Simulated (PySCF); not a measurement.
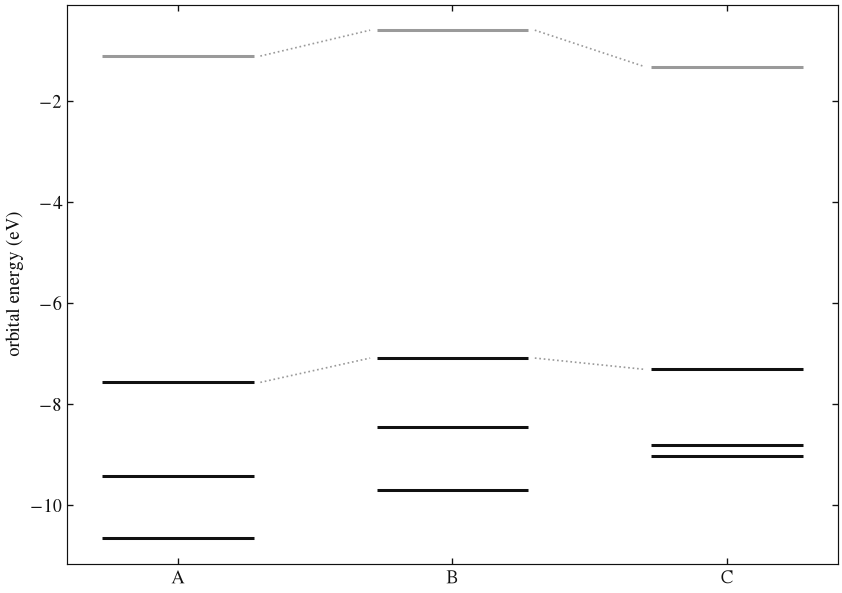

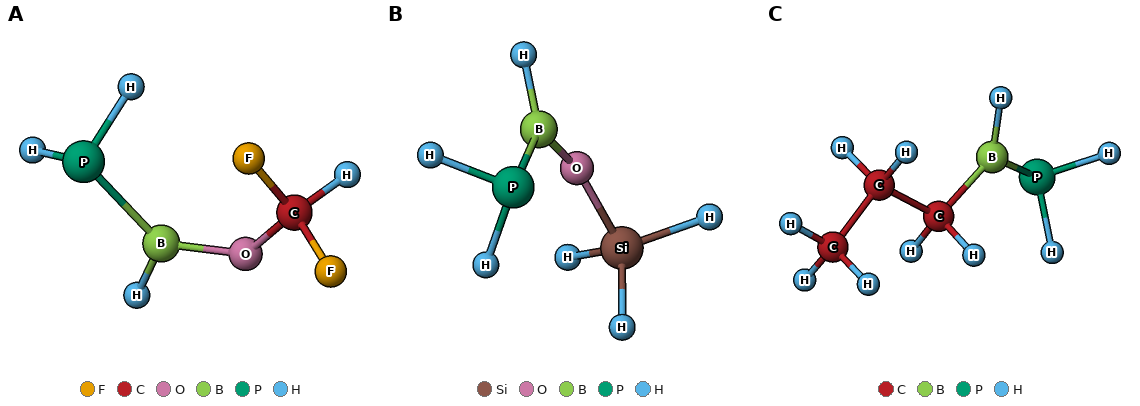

Related molecules: A is CH₄BF₂OP, SMILES FC(F)OBP; B is BSiPH₆O, SMILES [SiH3]OBP; C is C₃H₁₀BP, SMILES CCCBP. Frontier orbital energies, PBE0/def2-SVPD, PySCF, at a GFN2-xTB geometry (no frequency check); drawn are at most three filled levels and, in grey, the LUMO with any level within 0.03 eV of it; dotted lines join the HOMOs and the LUMOs.

**What does the change do to the frontier levels?**

From A to B the HOMO rises by 0.48 eV and the LUMO rises by 0.51 eV, so the separation goes from 6.46 to 6.49 eV. From A to C the HOMO rises by 0.26 eV and the LUMO falls by 0.21 eV, so the separation goes from 6.46 to 5.99 eV.

Limits of at least one run: one conformer of a flexible molecule; the tight-binding geometry is rougher than a DFT one and adds to the error.

Timing: 3 timed runs behind this (TDDFT PBE0/def2-SVPD; inputs of 10 to 15 atoms) needed 12 to 24 s of wall time each, on one thread of Arm Neoverse V1. The hosts were shared with other jobs.
